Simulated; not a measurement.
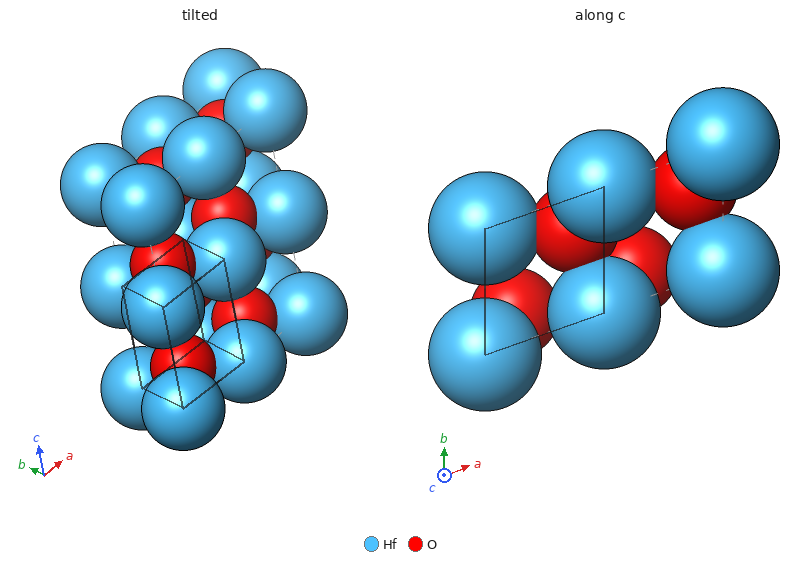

We look at a space-filling model of the crystal slightly off an axis and along the c axis. The picture spans 2×1×2 cells, one simulation cell being drawn with solid lines.

Input for the calculation:
```yaml
crystal:
  lattice:
    - [0.0, 2.5291822925, 2.5291822925]
    - [2.5291822925, 0.0, 2.5291822925]
    - [2.5291822925, 2.5291822925, 0.0]
  atoms:
    - { symbol: Hf, position: [0.0, 0.0, 0.0] }
    - { symbol: O, position: [0.25, 0.25, 0.25] }
    - { symbol: O, position: [0.75, 0.75, 0.75] }
kpoints:
  mp_grid: { grid: [6, 6, 6] }
  band_path:
    path:
      - [0.0, 0.0, 0.0]
      - [0.5, 0.0, 0.5]
      - [0.625, 0.25, 0.625]
      - [0.375, 0.375, 0.75]
      - [0.5, 0.5, 0.5]
      - [0.5, 0.25, 0.75]
      - [0.0, 0.5, 0.5]
    npoints: 1
hamiltonian:
  xc: hse06
scf:
  occupations: { method: fixed }
  n_extra_bands: 8
magnetization:
  noncollinear: true
  spin_orbit: true
output:
  eigenvalues: true
```
Run as:
```sh
dft run input.yaml --threads 4 --pin off --max-ram 7372MiB --backend cpu --events-out ev --progress --plain --runs-dir out
```

The calculation used DFT, HSE06 with spin-orbit coupling, plane waves, PAW, with 420 eV cutoff, a 6×6×6 sampling of the Brillouin zone, no moments seeded, so the run stays non-magnetic, spinor wavefunctions.

Q: Does it come out as a metal, or with a gap?

A: An insulator at this level, with a gap of 5.41 eV, direct.

The cell started as a structure type filled with these elements by a generator (whether the compound takes this form wasn't checked). Earlier steps of the study may have refined or changed the cell and positions. The program was used for an electronic-structure calculation on it.

Time and hardware: the run behind this (3 atoms in its input) took 2.9 min on 4 threads of Arm Neoverse V1, with a peak memory of 2 GiB. The host was shared, and the program was a development build.
